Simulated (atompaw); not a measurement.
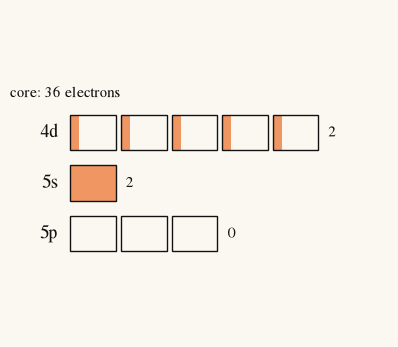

**Figure 1.** The valence shells of the reference configuration: a box for each of the 2l + 1 orbitals, shaded by the share of the shell that is filled, with the electron count at the right.

Pseudopotential generation, with input and output: Zr

- system: zirconium (Zr, Z = 40), core [Kr], reference valence 4d2 5s2 5p0, valence charge 4.
- method: PAW (atompaw) potential, PBEsol, scalar-relativistic, made with atompaw 4.2.0.5

Input:
```
Zr 40
GGA-PBESOL scalarrelativistic loggrid 1500 logderivrange -2 5 176
5 5 4 0 0 0
5 1 0
4 2 2
0 0 0
c
c
c
c
v
c
c
c
v
c
v
2
3.00 2.30 2.50 1.75
y
3.45
n
y
0.65
n
y
1.65
n
custom polynom vanderbiltortho besselshape
3 1 troulliermartins
3.00
3.00
3.00
3.00
3.00
1.90
```

The lines that ask for output files, and the closing END, are left off the end of the input.

Command:
```bash
atompaw < Zr.input > Zr.log
```

Output:
```
 Completed calculations for Zr (AE)

 Exchange-correlation type: GGA, Perdew-Burke-Ernzerhof modified (PBEsol)

 Radial integration grid is logarithmic
 r0 =   2.1400192E-04 h =   8.5600766E-03   n =      1500 rmax =   8.0000000E+01

 Scalar relativistic calculation

 AEatom converged in  33 iterations
   nz     =  40.00
   delta  =       2.533949506417E-15

 All Electron Orbital energies:
  n  l      occupancy      energy
  1  0      2.0000000E+00 -1.3092596E+03
  2  0      2.0000000E+00 -1.8142083E+02
  3  0      2.0000000E+00 -2.9711213E+01
  4  0      2.0000000E+00 -4.0024329E+00
  5  0      2.0000000E+00 -3.2816181E-01
  2  1      6.0000000E+00 -1.6181789E+02
  3  1      6.0000000E+00 -2.3326787E+01
  4  1      6.0000000E+00 -2.3835040E+00
  5  1      0.0000000E+00 -1.0682793E-01
  3  2      1.0000000E+01 -1.2840028E+01
  4  2      2.0000000E+00 -2.6545807E-01

 Total energy
   Total                    :    -7192.96600708373353

 ---
 Completed calculations for Zr (SC)

 Exchange-correlation type: GGA, Perdew-Burke-Ernzerhof modified (PBEsol)

 Radial integration grid is logarithmic
 r0 =   2.1400192E-04 h =   8.5600766E-03   n =      1500 rmax =   8.0000000E+01

 Scalar relativistic calculation

 SCatom converged in   2 iterations
   nz     =  40.00
   delta  =       5.504014189415E-17

 Valence Electron Orbital energies:
  n  l      occupancy      energy
   5  0      2.0000000E+00 -3.2816181E-01
   5  1      0.0000000E+00 -1.0682793E-01
   4  2      2.0000000E+00 -2.6545807E-01

 Total energy
   Total                    :    -7192.96600708363439
   Valence                  :     -226.42906473073347

 PAW parameters:
       lmax =            2
         rc =    3.0145451773161365
        irc =         1117
   rc_shape =    2.3118891752654460
    rc_vloc =    2.5185249065646618
    rc_core =    1.7578885356545089
   Vloc: Norm-conserving Troullier-Martins with l= 3;e=   1.0000E+00
   Projector type: polynomial pseudization + Vanderbilt ortho.
   Bessel compensation charge shape zeroed at   2.3119E+00

 Number of basis functions     6
 No.   n  nodes  l      Energy         Cp coeff         Occ
  1    5    4    0   -0.3281618E+00  0.1191712E+02  0.2000000E+01
  2  999    5    0    0.3450000E+01  0.6911624E-01  0.0000000E+00
  3    5    3    1   -0.1068279E+00  0.3493991E+03  0.0000000E+00
  4  999    4    1    0.6500000E+00  0.1927113E+02  0.0000000E+00
  5    4    1    2   -0.2654581E+00 -0.6254888E+01  0.2000000E+01
  6  999    2    2    0.1650000E+01  0.2358909E+01  0.0000000E+00

 Eigenvalues of overlap operator (in the basis of projectors):
    1       -9.21820616E-04
    2        2.01091192E+00
    3        2.46391590E+00
    4        5.15282968E+01
    5        3.00066798E+03
    6        8.39864673E+03

The overlap operator has at least one negative eigenvalue!
It might be not positive definite...
Program is stopping.
This probably means that your projectors are too similar
or that your PAW basis is incomplete.
Advice: try to change your input parameters (f.i. : reference energies).
```

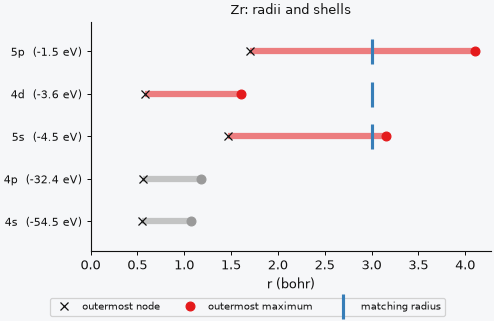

**Figure 2.** Outer shells of the all-electron reference atom: each bar runs from the outermost node (or the nucleus) to the outermost maximum of u(r); the tick is the radius chosen for the pseudo-wave. Shells without a tick have no pseudo-wave of their own. Levels, nodes and maxima are from ld1.x, scalar-relativistic.

- Radii against the shells: 5s: 3.00 bohr, between node and maximum; 4d: 3.00 bohr, outside the maximum; 5p: 3.00 bohr, between node and maximum.

What the run reported:

| quantity | value |
| --- | --- |
| outcome | ended with an error |
| hardware | 1 CPU thread, shared host |
| wall time | 4.3 s |

Diagnosis:

The generator stopped with the message “atompaw: The overlap operator has at least one negative eigenvalue!”. In words: the overlap operator built from these waves and projectors is not positive definite.
